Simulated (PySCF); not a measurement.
# C₆H₁₃N: runs on many settings

Which settings matter for C₆H₁₃N (`C=N[C@H](C)CCC`)?

The runs use PySCF 2.14.0, with density-fitted response routines of our own; the level of theory stands in each step. All values are computed, except where a source is named. Atoms count from 0, in the outputs and in this text.

### Step 1. The molecule as given

20 atoms, charge 0, multiplicity 1; geometry from: GFN2-xTB.

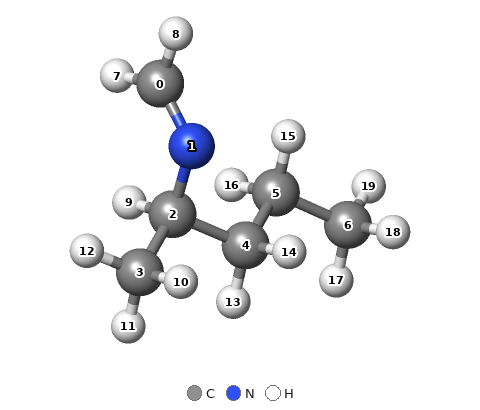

The starting geometry (carbon grey, nitrogen blue, hydrogen white), atoms numbered.

### Step 2. NMR shieldings: PBE0/pcSseg-1

The job: settings as JSON, then the geometry in Å.

```
{"job": {"kind": "nmr", "xc": "PBE0", "basis": "pcSseg-1"}, "charge": 0, "multiplicity": 1}
C     -2.322246     1.069647     0.888720
N     -1.602966     0.057972     1.022007
C     -0.892909    -0.489790    -0.099223
C     -1.395752    -1.918404    -0.313792
C      0.605851    -0.487023     0.227223
C      1.180212     0.924566     0.315368
C      2.671972     0.906842     0.624049
H     -2.465281     1.609755    -0.056322
H     -2.846118     1.451670     1.753242
H     -1.065310     0.101231    -1.019326
H     -1.275024    -2.487786     0.603677
H     -0.834259    -2.398821    -1.110908
H     -2.450300    -1.911339    -0.580757
H      1.132969    -1.046425    -0.548344
H      0.751143    -0.998381     1.179960
H      0.652062     1.476482     1.095947
H      1.012964     1.444072    -0.631907
H      3.217928     0.378061    -0.154615
H      2.859166     0.407915     1.572078
H      3.060749     1.920435     0.687466
```

Method: GIAO PBE0/pcSseg-1 NMR shielding, non-relativistic, gas phase.

On the command line:

```bash
OMP_NUM_THREADS=1 python probes_run.py task.json out
```

The driver reads the jobs from task.json and runs them one after another.

What it wrote:

```text
coarse grid: 15640 points
cycle   1  E = -290.7023447033  dE =  6.035e-01  |g| = 4.556e-01  |ddm| = 3.726e+00
cycle   2  E = -290.6667709278  dE =  3.557e-02  |g| = 6.100e-01  |ddm| = 9.568e-01
cycle   3  E = -290.7557766682  dE = -8.901e-02  |g| = 1.348e-01  |ddm| = 5.825e-01
cycle   4  E = -290.7594726009  dE = -3.696e-03  |g| = 3.453e-02  |ddm| = 1.027e-01
cycle   5  E = -290.7597269091  dE = -2.543e-04  |g| = 6.218e-03  |ddm| = 3.034e-02
cycle   6  E = -290.7597354996  dE = -8.590e-06  |g| = 2.008e-03  |ddm| = 7.661e-03
final grid: 148080 points
cycle   7  E = -290.8021408677  dE = -5.367e-05  |g| = 9.745e-03  |ddm| = 3.402e-02
cycle   8  E = -290.8021297635  dE =  1.110e-05  |g| = 1.182e-02  |ddm| = 1.857e-02
cycle   9  E = -290.8021649517  dE = -3.519e-05  |g| = 2.095e-03  |ddm| = 1.085e-02
cycle  10  E = -290.8021659109  dE = -9.592e-07  |g| = 3.445e-04  |ddm| = 1.553e-03
cycle  11  E = -290.8021659328  dE = -2.196e-08  |g| = 1.139e-04  |ddm| = 3.405e-04
cycle  12  E = -290.8021659360  dE = -3.110e-09  |g| = 2.089e-05  |ddm| = 1.194e-04
cycle  13  E = -290.8021659360  dE = -9.345e-11  |g| = 5.002e-06  |ddm| = 1.998e-05
converged SCF energy = -290.8021659360

GIAO shielding tensors (ppm)
atom      isotropic    diamagn.    paramagn.     s11        s22        s33       span
  0 C       33.547     255.044    -221.497    -65.890     49.736    116.795    182.685
  1 N     -159.268     329.324    -488.592   -519.472   -188.890    230.558    750.030
  2 C      113.279     247.278    -134.000     96.012    104.327    139.496     43.484
  3 C      159.738     246.514     -86.776    139.942    154.262    185.009     45.067
  4 C      142.960     250.976    -108.016    124.560    136.260    168.059     43.498
  5 C      161.668     248.408     -86.740    149.296    164.804    170.905     21.609
  6 C      170.280     245.223     -74.943    159.769    163.259    187.813     28.044
  7 H       23.994      32.006      -8.012     20.410     24.363     27.208      6.798
  8 H       24.520      29.396      -4.876     22.965     23.657     26.937      3.972
  9 H       28.946      34.891      -5.945     25.782     29.773     31.282      5.500
 10 H       30.009      29.979       0.030     26.493     28.660     34.873      8.380
 11 H       30.551      30.320       0.231     26.511     28.838     36.303      9.791
 12 H       30.673      29.425       1.248     26.369     28.287     37.363     10.994
 13 H       30.442      34.459      -4.016     25.902     31.586     33.838      7.935
 14 H       30.114      33.864      -3.750     26.279     30.753     33.310      7.030
 15 H       30.532      33.171      -2.640     24.808     31.762     35.026     10.219
 16 H       30.837      33.270      -2.433     25.745     30.945     35.821     10.076
 17 H       30.808      29.239       1.569     26.576     29.072     36.775     10.198
 18 H       30.840      29.060       1.780     26.598     29.063     36.860     10.262
 19 H       30.509      27.726       2.783     25.735     27.774     38.017     12.282
```

Wall time 25 s (1 thread of Arm Neoverse V1, shared host); peak memory 0.84 GiB.

The references, computed at this level on geometries of the same kind, shield at (ppm): ¹H TMS 31.72, ¹³C TMS 186.9, ¹⁵N NH3 267.7. Their shielding less the atom's gives the shift. The references are single molecules in the gas phase, so shifts against H2O, NH3, PH3, H3PO4 or CFCl3 are not on the usual liquid scales and can be off by tens of ppm. Atoms listed in one row are averaged.

| atoms | environment | σ (ppm) | δ (ppm) | δ scaled to CDCl3 |
| --- | --- | --- | --- | --- |
| C0 | C=N carbon | 33.5 | 153.4 | 147.8 |
| C2 | sp3 CH bonded to N | 113.3 | 73.6 | 70.0 |
| C4 | sp3 CH2 | 143.0 | 44.0 | 41.0 |
| C3 | methyl carbon | 159.7 | 27.2 | 24.6 |
| C5 | sp3 CH2 | 161.7 | 25.3 | 22.7 |
| C6 | methyl carbon | 170.3 | 16.6 | 14.3 |
| H7 | hydrogen on a C=N carbon | 23.99 | 7.72 | 7.39 |
| H8 | hydrogen on a C=N carbon | 24.52 | 7.20 | 6.89 |
| H9 | hydrogen on an sp3 CH bonded to N | 28.95 | 2.77 | 2.72 |
| H14 | hydrogen on an sp3 CH2 | 30.11 | 1.60 | 1.62 |
| H10, H11, H12 | hydrogen on a methyl carbon | 30.41 | 1.31 | 1.34 |
| H13 | hydrogen on an sp3 CH2 | 30.44 | 1.27 | 1.31 |
| H15 | hydrogen on an sp3 CH2 | 30.53 | 1.19 | 1.22 |
| H17, H18, H19 | hydrogen on a methyl carbon | 30.72 | 1.00 | 1.05 |
| H16 | hydrogen on an sp3 CH2 | 30.84 | 0.88 | 0.93 |
| N1 | imine nitrogen | -159.3 | 427.0 | – |

The scaled column applies a straight-line fit of computed shieldings to shifts measured in CDCl3 (root-mean-square error 0.16 ppm for H, 1.9 ppm for C).

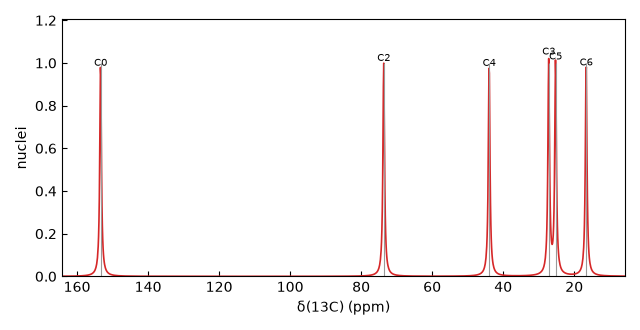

¹³C lines at the computed shifts, without couplings. Lines are broadened to a width of 0.55 ppm (Lorentzian).

The run also stored atomic charges by several schemes (e):

| atoms | Mulliken | IAO | Hirshfeld | ESP fit |
| --- | --- | --- | --- | --- |
| C0 | 0.00 | -0.13 | 0.00 | 0.12 |
| N1 | -0.35 | -0.25 | -0.12 | -0.53 |
| C2 | -0.19 | 0.01 | 0.02 | 0.52 |
| C3 | -0.17 | -0.42 | -0.12 | -0.57 |
| C4 | -0.17 | -0.25 | -0.07 | -0.39 |
| C5 | -0.27 | -0.25 | -0.07 | 0.31 |
| C6 | -0.25 | -0.42 | -0.12 | -0.37 |

Hirshfeld charges:

C0 0.00; N1 -0.12; C2 0.02; C3 -0.12; C4 -0.07; C5 -0.07; C6 -0.12; H7 0.04; H8 0.05; H9 0.02; H10 0.04; H11 0.04; H12 0.04; H13 0.04; H14 0.04; H15 0.03; H16 0.03; H17 0.04; H18 0.04; H19 0.04

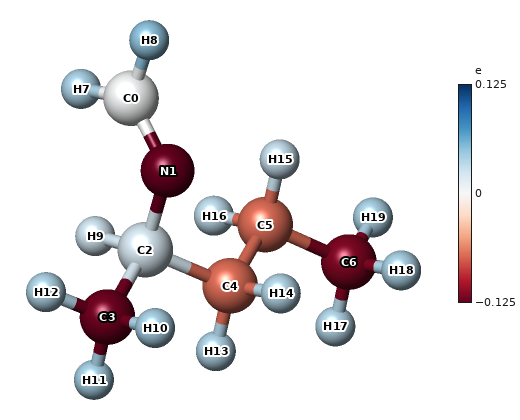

Hirshfeld charges, as colours on the atoms.

Mayer bond orders: C0–N1 1.97, N1–C2 0.95, C2–C3 1.03, C2–C4 0.99, C4–C5 1.03, C5–C6 1.07.

### Step 3. TDDFT and polarisability: PBE0/def2-SVPD

Same as in step 2 but for these lines:

```diff
@@ -1,2 +1,2 @@
-{"job": {"kind": "nmr", "xc": "PBE0", "basis": "pcSseg-1"}, "charge": 0, "multiplicity": 1}
+{"job": {"kind": "uv", "xc": "PBE0", "basis": "def2-SVPD", "nstates": 6, "ntriplets": 2}, "charge": 0, "multiplicity": 1}
 C     -2.322246     1.069647     0.888720
```

Method: TDDFT PBE0/def2-SVPD, vertical, gas phase, core orbitals frozen in the response.

What it wrote:

```text
coarse grid: 15640 points
cycle   1  E = -290.5510450884  dE =  5.370e-01  |g| = 4.362e-01  |ddm| = 6.554e+00
cycle   2  E = -290.5148340602  dE =  3.621e-02  |g| = 5.958e-01  |ddm| = 2.104e+00
cycle   3  E = -290.6014828774  dE = -8.665e-02  |g| = 1.328e-01  |ddm| = 1.391e+00
cycle   4  E = -290.6051696801  dE = -3.687e-03  |g| = 3.413e-02  |ddm| = 2.813e-01
cycle   5  E = -290.6054252270  dE = -2.555e-04  |g| = 6.293e-03  |ddm| = 8.449e-02
cycle   6  E = -290.6054346311  dE = -9.404e-06  |g| = 1.926e-03  |ddm| = 1.982e-02
final grid: 148080 points
cycle   7  E = -290.6469578719  dE = -6.772e-05  |g| = 9.297e-03  |ddm| = 1.953e-01
cycle   8  E = -290.6469474276  dE =  1.044e-05  |g| = 1.127e-02  |ddm| = 3.790e-02
cycle   9  E = -290.6469800806  dE = -3.265e-05  |g| = 2.150e-03  |ddm| = 1.996e-02
cycle  10  E = -290.6469811128  dE = -1.032e-06  |g| = 3.520e-04  |ddm| = 4.365e-03
cycle  11  E = -290.6469811370  dE = -2.411e-08  |g| = 1.198e-04  |ddm| = 1.185e-03
cycle  12  E = -290.6469811405  dE = -3.589e-09  |g| = 2.438e-05  |ddm| = 3.607e-04
cycle  13  E = -290.6469811407  dE = -1.376e-10  |g| = 4.914e-06  |ddm| = 5.811e-05
converged SCF energy = -290.6469811407

Static polarisability (au): isotropic 82.798, principal 71.425 84.216 92.753

Singlet excitations
state   eV       nm        f      main configurations
  1   4.9252    251.7   0.00136   H->L 0.99
  2   7.1250    174.0   0.05121   H->L+1 0.69, H->L+2 0.18, H-1->L 0.09
  3   7.3340    169.1   0.10593   H-1->L 0.80, H->L+1 0.09
  4   7.5095    165.1   0.04518   H->L+2 0.54, H->L+3 0.25, H->L+1 0.17
  5   7.5841    163.5   0.00301   H-2->L 0.82
  6   7.6230    162.6   0.01883   H->L+3 0.69, H->L+2 0.21

Triplet excitations (Tamm-Dancoff, eV): 4.0713 4.9644
```

It took 43 s on 1 thread of Arm Neoverse V1, shared host; peak memory 0.95 GiB.

Frontier orbitals and where they lie:

| orbital | eV | atoms |
| --- | --- | --- |
| HOMO−3 | -9.23 | C5 27 %, C4 13 %, C6 13 % |
| HOMO−2 | -9.20 | C4 21 %, C5 16 %, C2 14 % |
| HOMO−1 | -8.44 | N1 19 %, C0 18 %, C2 14 % |
| HOMO | -7.22 | N1 58 %, C0 13 %, C2 11 % |
| LUMO | -0.26 | C0 38 %, N1 36 %, H7 8 % |
| LUMO+1 | 0.93 | C6 12 %, C0 12 %, C5 10 % |
| LUMO+2 | 1.21 | C6 18 %, C0 14 %, H7 10 % |

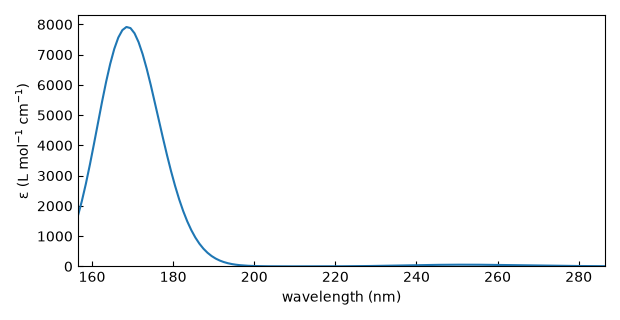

Absorption spectrum: each of the 6 states is a Gaussian band of 0.4 eV half-width at 1/e. Beyond the last state computed it falls off for lack of states.

Ground-state properties from the same run:

| property | computed |
| --- | --- |
| dipole moment (D) | 1.33 |
| polarisability (Å³) | 12.27 |
| HOMO–LUMO gap (eV) | 6.96 |
| −ε(HOMO) (eV) | 7.22 |

(Continued in part 2 of 3.)
